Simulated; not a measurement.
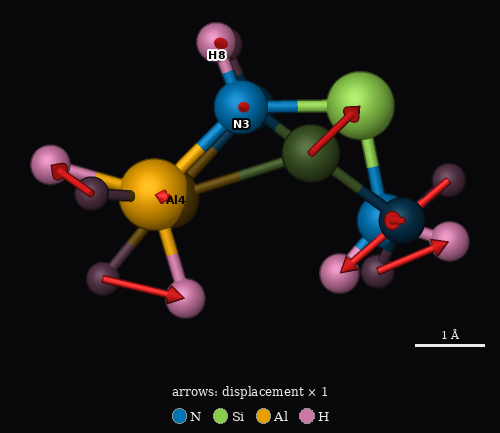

A relaxation of AlSiN2H5. The starting structure is drawn faded, the final one solid; red arrows show the displacements, at their true length. The two geometries are superimposed by the best rigid fit.

A ball-and-stick model, seen face on.

The run was meant to prepare an end point of a later path (hydrogen shift) calculation, from a guessed geometry; whether the relaxed structure still is that end point isn't judged here.

Theory: RKS PBE0/6-31G*.

Input file:
```yaml
crystal:
  periodic: [false, false, false]
  atoms:
    - { symbol: "N", position_ang: [0.0498, 1.7785, -0.0681] }
    - { symbol: Si, position_ang: [0.6598, 0.2191, 0.367] }
    - { symbol: "N", position_ang: [-0.7201, -0.9433, 0.6079] }
    - { symbol: Al, position_ang: [0.1401, -1.5105, -1.0457] }
    - { symbol: H, position_ang: [-0.6188, 1.6725, -0.924] }
    - { symbol: H, position_ang: [-0.6122, 2.1419, 0.708] }
    - { symbol: H, position_ang: [1.27678, -2.50016, -1.36216] }
    - { symbol: H, position_ang: [-0.3331, -1.6202, 1.3304] }
    - { symbol: H, position_ang: [-0.0845, -1.9888, -2.5137] }
basis:
  gaussian: { orbitals: "6-31G*" }
hamiltonian:
  xc: pbe0
relax:
  f_tol: 0.02
  max_steps: 50
output:
  orbitals: {}
```

Run as
```bash
dft run input.yaml --threads 1 --pin off --max-ram 2048MiB --backend cpu --events-out ev --progress --plain --runs-dir out
```

Atoms of which element are displaced furthest, and by how much?

Answer. Hydrogen: up to 2.11 Å, against 1.30 Å for silicon.

What did the optimiser do to the structure, and how much energy did it gain?

Answer. After 21 geometry steps the energy has fallen by 95.6 kcal/mol. The largest force component goes from 3 to 0.0099 eV/Å. H6 moves most after the best rigid fit: 2.11 Å. Largest moves by element: H 2.11 Å, Si 1.30 Å, N 0.82 Å, Al 0.25 Å. Some distances before and after: Si2–Al4 2.293 → 3.292 Å, N3–Al4 1.948 → 1.801 Å, N1–H5 1.091 → 1.011 Å, N1–H6 1.083 → 1.014 Å. Bonds break, among them: Si2–Al4 (2.29 → 3.29 Å). Among the angles between lasting bonds that change: Si2–N3–Al4 74.9° → 135.3°, H7–Al4–H9 73.5° → 122.8°, N3–Al4–H9 145.5° → 118.5°.

The PBE0/6-31G* relaxation behind this (9 atoms in its input) took 2.7 min of wall time on one thread of Intel Xeon Platinum 8259CL (Skylake/Cascade Lake), with a peak memory of 0.17 GiB. The host was shared with other jobs. The program was a development build.
